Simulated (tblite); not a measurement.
# BSiH5O2 (SMILES OB(O)[SiH3]): GFN2-xTB

Wanted: a geometry optimisation of BSiH5O2. 

The results are computed with tblite 0.8.0.

21 further runs of the same task are left out: 21 set aside as unsound or not needed.

**1. Starting point**

The species is BSiH5O2 (9 atoms), meant as a singlet with charge 0. As SMILES, `OB(O)[SiH3]`. The shape is that of a GFN2-xTB optimisation. This is one conformer, not always the lowest. The run starts from this shape.

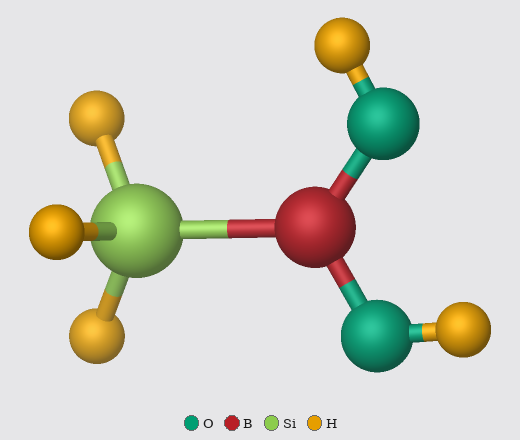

The structure, seen from a chosen angle (oxygen teal, boron red, silicon green, hydrogen amber).

**2. A structure relaxation at GFN2-xTB**

Input file geom.xyz:

```xyz
9
start geometry
O      0.203750     1.387190    -1.139350
B      0.492320     0.466870    -0.170800
O      1.714670     0.566510     0.391850
Si    -0.715840    -0.956800     0.472770
H     -0.653180     1.341570    -1.557840
H      2.260880     1.280380     0.054320
H     -1.603270    -1.463000    -0.593930
H     -0.048210    -2.133570     1.033390
H     -1.651130    -0.489150     1.509590
```

Input file job.py:

```python
"""GFN2-xTB geometry optimisation"""
import json
import numpy as np
from tblite.interface import Calculator
from tblite.interface import symbols_to_numbers
from scipy.optimize import minimize

symbols = list(map(str, np.loadtxt("geom.xyz", skiprows=2, usecols=0, dtype=str, ndmin=1)))
numbers = np.array(symbols_to_numbers(symbols))
positions = np.loadtxt("geom.xyz", skiprows=2, usecols=(1, 2, 3), ndmin=2) / 0.529177210903

xtb = Calculator("GFN2-xTB", numbers, positions, charge=0, uhf=0)
xtb.set("verbosity", 0)
xtb.set("accuracy", 0.01)
last, frames, energies, grads = [None], [], [], []

def fun(x):
    xtb.update(x.reshape(-1, 3))
    last[0] = xtb.singlepoint(last[0])
    return float(last[0].get('energy')), last[0].get('gradient').ravel()

def show(x):
    e, g = fun(x)
    frames.append(x.reshape(-1, 3).tolist())
    energies.append(e)
    grads.append(g.reshape(-1, 3).tolist())
    print(f"{len(energies) - 1:4d} {e:16.9f} {np.abs(g).max():12.3e} {np.linalg.norm(g):12.3e}")

print("step      energy/Eh       max grad     grad norm")
show(positions.ravel())
opt = minimize(fun, positions.ravel(), jac=True, method="BFGS", callback=show, options={"gtol": 3e-05, "maxiter": 500})
print("converged:", opt.success, "-", opt.message)
fun(opt.x)
res = last[0]
final = opt.x.reshape(-1, 3)
print("final geometry (angstrom)")
for s, p in zip(symbols, final * 0.529177210903):
    print(f"{s:<2} {p[0]:12.6f} {p[1]:12.6f} {p[2]:12.6f}")
print(f"total energy: {res.get('energy'):.8f} Eh")
eps = np.atleast_2d(res.get("orbital-energies")) * 27.211386
occ = np.atleast_2d(res.get("orbital-occupations"))
filled = occ.sum(axis=0) if eps.shape[0] == 1 else occ[0]
homo = np.nonzero(filled > 0.5)[0].max()
print("  MO   occupation   energy/eV")
for i in range(max(0, homo - 4), min(eps.shape[1], homo + 5)):
    print(f"{i + 1:4d} {filled[i]:10.4f} {eps[0, i]:12.4f}")
mu = res.get("dipole") * 2.541746
print(f"|mu|: {np.linalg.norm(mu):.4f} D, components " + " ".join(f"{c:.4f}" for c in mu))
q = res.get("charges")
print("Charges:", " ".join(f"{s}{i + 1}={c:+.4f}" for i, (s, c) in enumerate(zip(symbols, q))))
out = {k: np.asarray(res.get(k)).tolist() for k in ("energy", "gradient", "charges", "dipole", "orbital-energies", "orbital-occupations")}
out.update(symbols=symbols, positions=(positions * 0.529177210903).tolist(), final=final.tolist(), frames=frames, step_energies=energies, grads=grads, success=bool(opt.success))
json.dump(out, open("results.json", "w"))
```

Started as:

```
python job.py
```

Log:

```text
step      energy/Eh       max grad     grad norm
   0    -13.713356464    2.189e-04    5.580e-04
   1    -13.713356643    7.390e-05    1.890e-04
   2    -13.713356682    7.005e-05    1.558e-04
   3    -13.713356737    7.007e-05    1.544e-04
   4    -13.713356776    5.852e-05    1.473e-04
   5    -13.713356803    4.545e-05    1.044e-04
   6    -13.713356816    2.459e-05    7.178e-05
converged: True - Optimization terminated successfully.
final geometry (angstrom)
O      0.203601     1.386887    -1.139048
B      0.492529     0.466448    -0.171127
O      1.714731     0.566479     0.392031
Si    -0.716087    -0.956543     0.473084
H     -0.653273     1.341931    -1.558204
H      2.261052     1.280515     0.054191
H     -1.603004    -1.462976    -0.594153
H     -0.048121    -2.133400     1.033253
H     -1.651438    -0.489341     1.509973
total energy: -13.71335682 Eh
  MO   occupation   energy/eV
   8     2.0000     -13.0812
   9     2.0000     -12.4359
  10     2.0000     -11.3421
  11     2.0000     -11.3027
  12     2.0000     -10.0815
  13     0.0000      -5.7350
  14     0.0000      -4.7542
  15     0.0000      -3.8086
  16     0.0000      -3.6949
|mu|: 2.2309 D, components 0.2756 1.7193 -1.3947
Charges: O1=-0.4932 B2=+0.3565 O3=-0.4710 Si4=+0.3690 H5=+0.2909 H6=+0.3030 H7=-0.1294 H8=-0.1092 H9=-0.1167
```

It took 0.63 s on 1 thread of Intel Xeon at 2.70GHz, shared host.

The path in brief:

```
step  energy from the first frame kept (eV)  largest force (eV/Å)
   0                                 0.0000                0.0150
   1                                 0.0000                0.0047
   2                                 0.0000                0.0041
   3                                 0.0000                0.0048
   4                                 0.0000                0.0043
   5                                 0.0000                0.0024
   6                                 0.0000                0.0019
```

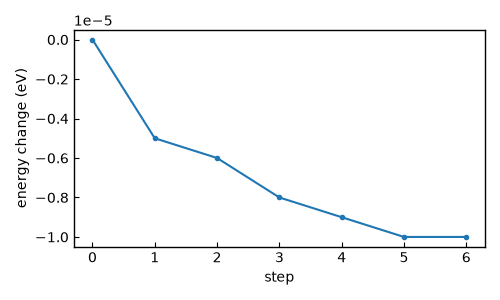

Energy along the run.

**3. Summary of results**

At GFN2-xTB:

```
               quantity         value
total energy at the end  -13.71336 Eh
          dipole moment        2.23 D
            HOMO energy     -10.08 eV
            LUMO energy      -5.74 eV
          HOMO–LUMO gap       4.35 eV
```

What this shows: At the final geometry: Bond lengths: O1–B2 1.367 Å, B2–O3 1.349 Å, B2–Si4 1.975 Å, O1–H5 0.955 Å, O3–H6 0.960 Å, Si4–H7 1.477 Å, Si4–H8 1.465 Å, Si4–H9 1.473 Å. Some angles: O1–B2–O3 115.9°, O1–B2–Si4 125.9°, O3–B2–Si4 118.1°, B2–O1–H5 118.0°, B2–O3–H6 115.1°, B2–Si4–H7 112.3°, B2–Si4–H8 115.1°, B2–Si4–H9 112.9°, H7–Si4–H8 105.9°, H7–Si4–H9 103.7°. The optimisation took 6 steps and changed the energy by -0.000 eV.
